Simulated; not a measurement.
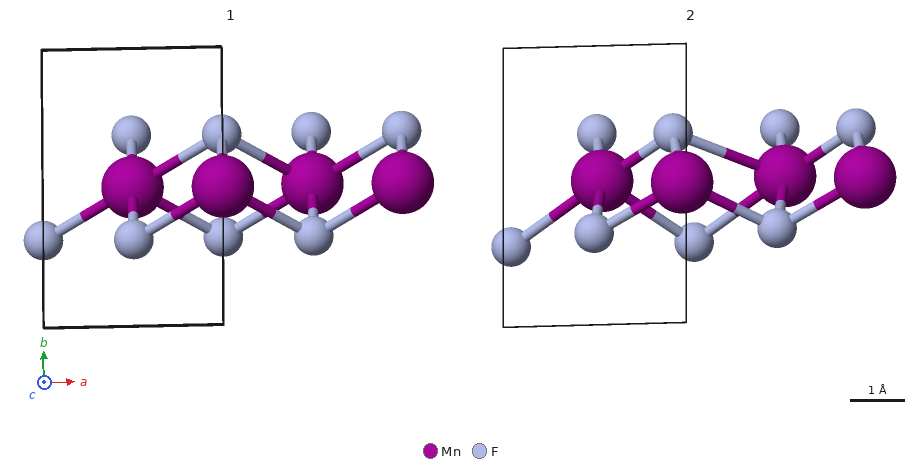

Two geometries of a crystal of MnF2 (a generated structure, set up in P1) (coarse preliminary run), drawn at one scale. One is the start of a relaxation, the other its converged end. A ball-and-stick model of the cell of the calculation, repeated 2 × 1 × 1 with one cell outlined, seen along the c axis.

Method: DFT PBE, scalar-relativistic, plane waves, PAW. Settings: plane-wave cutoff 420 eV; k-point mesh 4 × 4 × 2; occupations gaussian; smearing width 0.1 eV; collinear spin; cell and atoms relaxed; force threshold 0.025 eV/Å; at most 60 steps.

Question: Which one is relaxed?

Answer: Structure 1 is the relaxed one. The energy falls by 147 meV per atom in 4 accepted moves (5 points after the start). Largest force component: 3.8 eV/Å at the start, 0.0032 eV/Å at the end. The pressure goes from 3.62 to 0.00 GPa. The SCF was repeated once at an unchanged geometry on a basis and grid sized afresh for the cell, which shifted the energy by less than 0.05 meV per atom at most. The largest move relative to the cell is that of an F atom, 0.25 Å roughly along [3 0 1]. Largest moves by element: F 0.25 Å, Mn 0.19 Å. The drawn cell changes as follows: a 3.407 → 3.349 Å (−1.7 %), b 5.192 → 5.171 Å (−0.4 %), c 5.702 → 5.780 Å (+1.4 %), α 89.9° → 90.4°, β 90.3° → 90.1°, γ 88.5° → 89.2°; the volume changes by −0.7 %. Among the contacts that change: F–Mn 1.790 → 2.157 Å, F–Mn 2.420 → 2.152 Å, F–Mn 2.386 → 2.158 Å, F–Mn 2.001 → 2.158 Å. Among the angles between lasting bonds that change: F–Mn–F 165.3° → 180.0°, F–Mn–F 167.7° → 180.0°, Mn–F–Mn 113.4° → 101.8°. Within 0.06 Å the space group is P1 at the start and C2/m at the end; at a tighter tolerance small leftover displacements or strains of the cell lower it. The run took 2.3 min on 1 thread of Intel(R) Xeon(R) Platinum 8259CL CPU @ 2.50GHz (Skylake/Cascade Lake), with other jobs on the host, peak memory 0.46 GiB.

Limits of the set-up: layers or molecules are held without a dispersion correction, so their spacing is unreliable.
